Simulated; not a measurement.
# Density of states of liquid pyrrole at 300 K

Liquid pyrrole at 300 K. The cell, 150 atoms, is a snapshot of molecular dynamics with a classical force field. Computed with LDA (a plane-wave cutoff of 420 eV and the Γ point alone). The curves show what each element contributes.

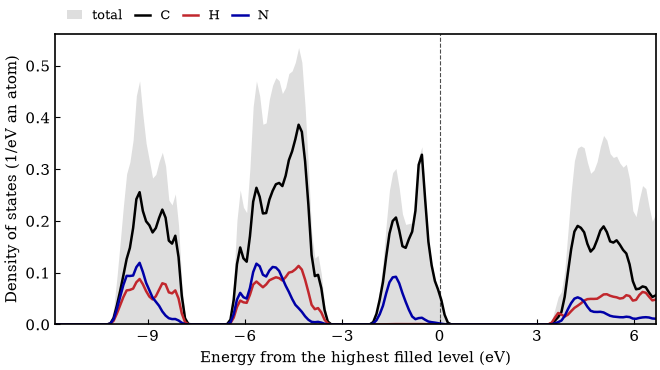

Filled and empty levels are 3.7 eV apart. Only the Γ point was run; other k-points may narrow this a little. The uppermost 1.5 eV of filled states are mostly C p (about 85 %), then N p (15 %). In the first eV above the gap, C p has the largest share (about 50 %). Above the gap the curves fall short of the total, since atomic orbitals describe the empty states only in part. Gaps from LDA are as a rule too small. Another cell of the same composition would give somewhat different levels, above all at the edges of the gap, where single levels can stand apart from the rest.

The run (SCF and DOS, LDA, H5C4N, 150 atoms, k-mesh 1×1×1, cutoff 420 eV) took 22 s on 4 threads of Arm Neoverse V2, shared host.
